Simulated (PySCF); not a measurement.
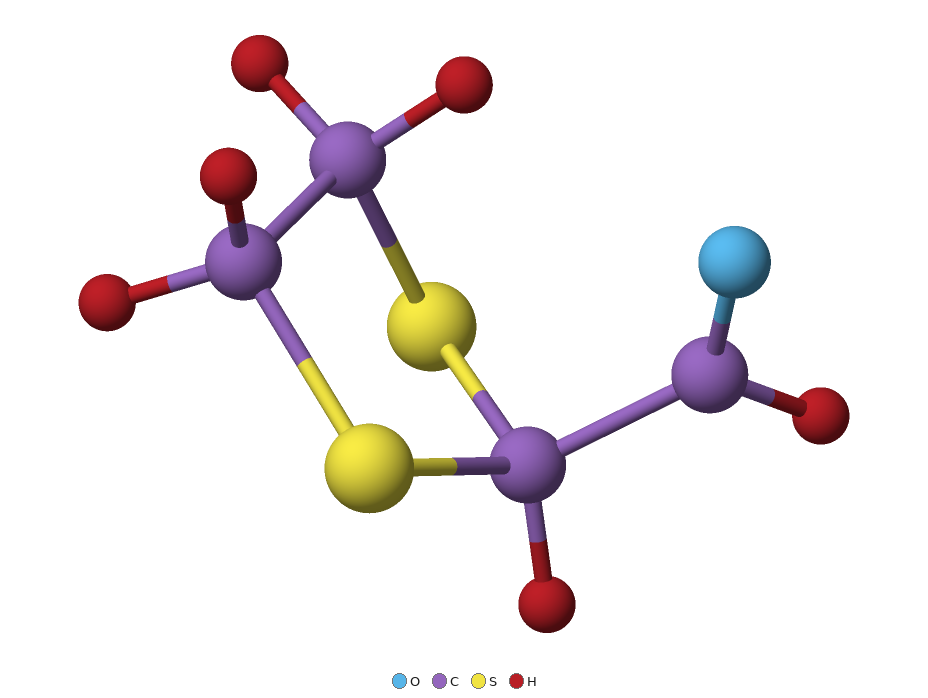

The picture comes from a calculation with PySCF.

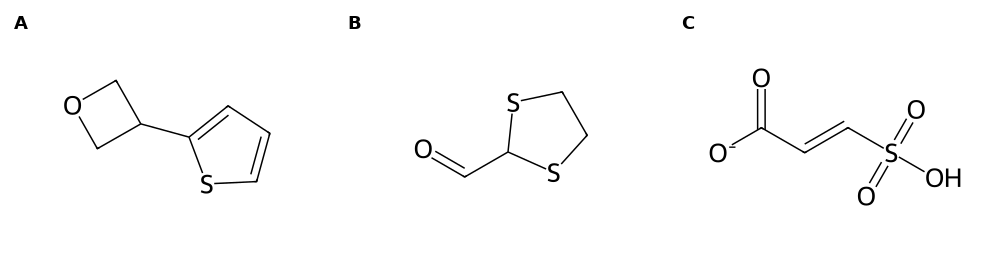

Which structural formula matches the 3D model?

B, `O=CC1SCCS1`.

Timing: 3 timed runs behind this (inputs of 12 to 17 atoms) needed 1.8 to 5.9 min of wall time each, on one thread (processor not recorded).
